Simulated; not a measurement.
# Magnons of a free-standing Ni layer

A single flat layer of Ni atoms on a square lattice, 2.63 Å apart. Magnons computed with LDA in FLEUR, from exchange couplings between the atomic moments.

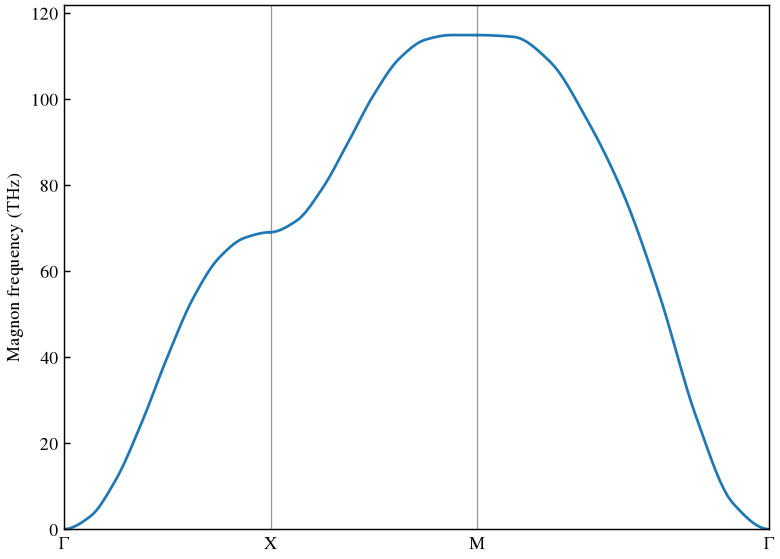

The order computed is ferromagnetic, with moments of 0.99 μB on Ni. The one branch reaches up to 114.84 THz, at M. From Γ towards X the lowest branch starts as the square of the wavevector, as it should in a ferromagnet; the stiffness in that direction is about 540 meV Å². Spin–orbit coupling, which would open a small gap at Γ, and the damping by electron–hole excitations are left out. In a metal that damping can wash out the upper part of the spectrum.

This is a model lattice, made to study magnetism, not a known crystal.

Measured cost of this study's runs, whether or not they are used above (FLEUR, Ni, 1 atom), all on 4 MPI ranks of Arm Neoverse N1, shared host:

| run | level | k-mesh | q-mesh | wall time |
| --- | --- | --- | --- | --- |
| SCF | LDA, LAPW, spin-polarised | 12×12×1 | – | 40 s |
| force theorem on a stored density | LDA, LAPW, spin-orbit | 9×9×1 | – | 4.6 s |
| force theorem on a stored density | LDA, LAPW, spin-orbit | 24×24×1 | – | 20 s |
| force theorem on a stored density | LDA, LAPW | 24×24×1 | 6×6×1 | 2.9 min |
| SCF | LDA, LAPW, spin-orbit | 24×24×1 | – | 55 s |

Each time is that of one step. Some steps read the files of earlier runs, which need not all be listed here.
